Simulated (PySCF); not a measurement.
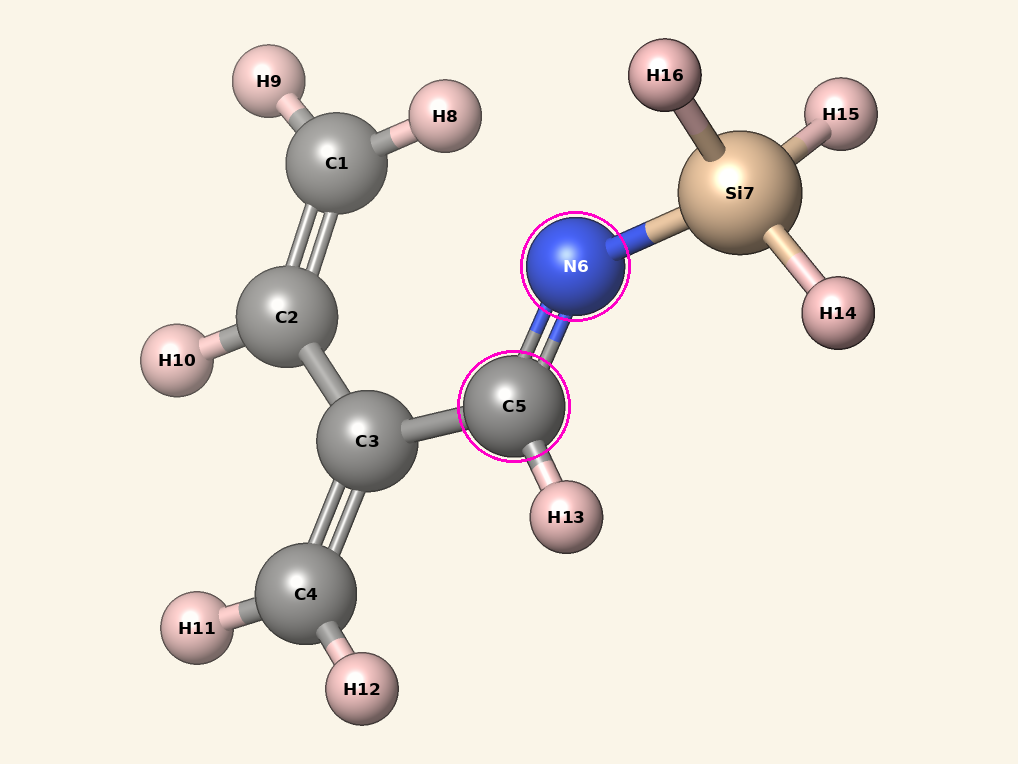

Distant atoms are faded towards the background colour. Circles mark the stereogenic atoms. The geometry was computed by an optimisation with GFN2-xTB. No frequency run is at hand to confirm it as a minimum.

Give the R/S and E/Z labels.

Answer. C5=N6: E.

Write the isomeric SMILES.

Answer. C=CC(=C)/C=N/[SiH3]

Timing: the TDDFT CAM-B3LYP/def2-SVPD run behind this (16 atoms in its input) needed 48 s of wall time on one thread (processor not recorded).
